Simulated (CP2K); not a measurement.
# Core excitations of propane at the C K edge

The C K edge of one free molecule of propane (C₃H₈), computed by linear-response time-dependent DFT in CP2K (PBE with 45 % exact exchange, aug-cc-pVDZ basis) at a relaxed geometry; the core level is corrected by the GW2X method. Each line is drawn as a Gaussian of 0.6 eV full width. Dashed lines mark the ionisation thresholds.

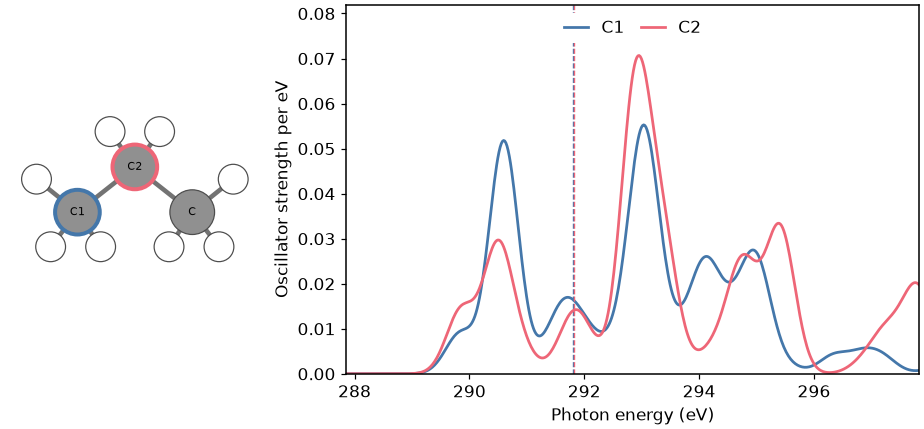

The first maxima lie at 290.5 eV for C2 (bonded to two C and two H) and 290.6 eV for C1 (bonded to C and three H). Their ionisation energies agree to within 0.1 eV. C1 stands for two atoms with the same bonds; the curves are for one atom. C 1s lines computed in this way lie anywhere from about right to 2.5 eV too high, depending on the molecule; vibrations are left out. Lines above the threshold stand for a continuum and depend on the basis set.

Cost of the run (CP2K, core-level spectrum, PBEh(45%), all-electron, C3H8, 11 atoms, basis aug-cc-pVDZ): 19 s of wall time on 2 threads of Arm Neoverse V1, shared host.
